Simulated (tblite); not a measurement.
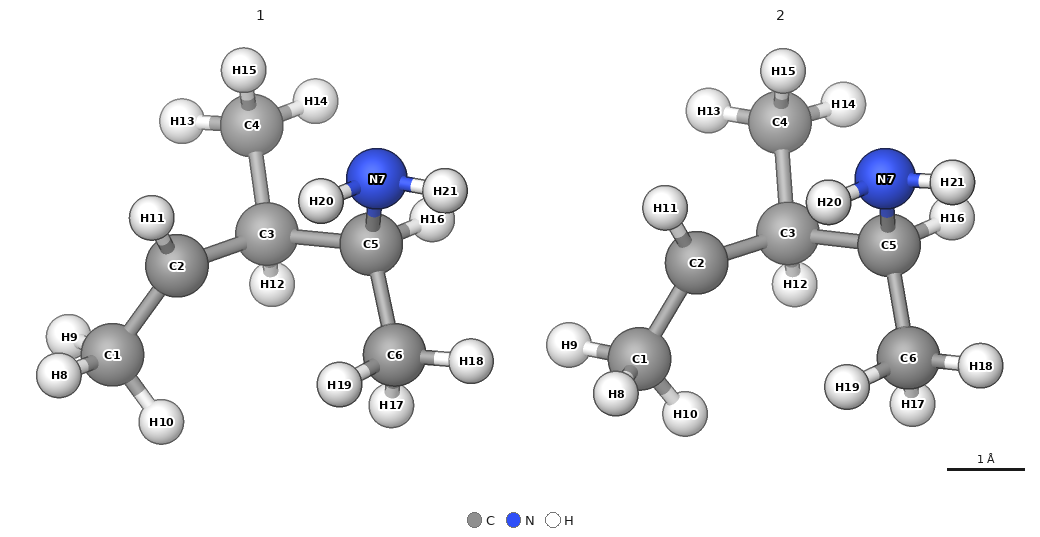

Two geometries of C$_{6}$H$_{14}$N (multiplicity 2), drawn at one scale. One is the start of a relaxation, the other its converged end. Style: ball-and-stick. Shown at a tilt.

Method: GFN2-xTB geometry optimisation, gas phase in tblite. 

> Which geometry has the lower energy?

Structure 2 is the relaxed one. The energy falls by 2.50 kcal/mol in 108 geometry steps. The atom that moves furthest after the best rigid fit is H8 (0.59 Å). By element the largest moves are H 0.59 Å, N 0.15 Å, C 0.15 Å. Some distances before and after: C2–H11 1.095 → 1.077 Å, C6–H19 1.105 → 1.089 Å, N7–H20 1.031 → 1.015 Å, C1–C2 1.492 → 1.479 Å. Among the angles between lasting bonds that change: C3–C5–N7 112.9° → 109.3°, C6–C5–N7 109.8° → 113.4°, C4–C3–H12 106.5° → 109.2°. Among other motions, groups turn about C1–C2 by about 30°.

Run time: the GFN2-xTB geometry optimisation behind this (21 atoms in its input) needed 0.65 s (wall time) on one thread of Arm Neoverse V1, with a peak memory of 0.18 GiB. The host was shared with other jobs.
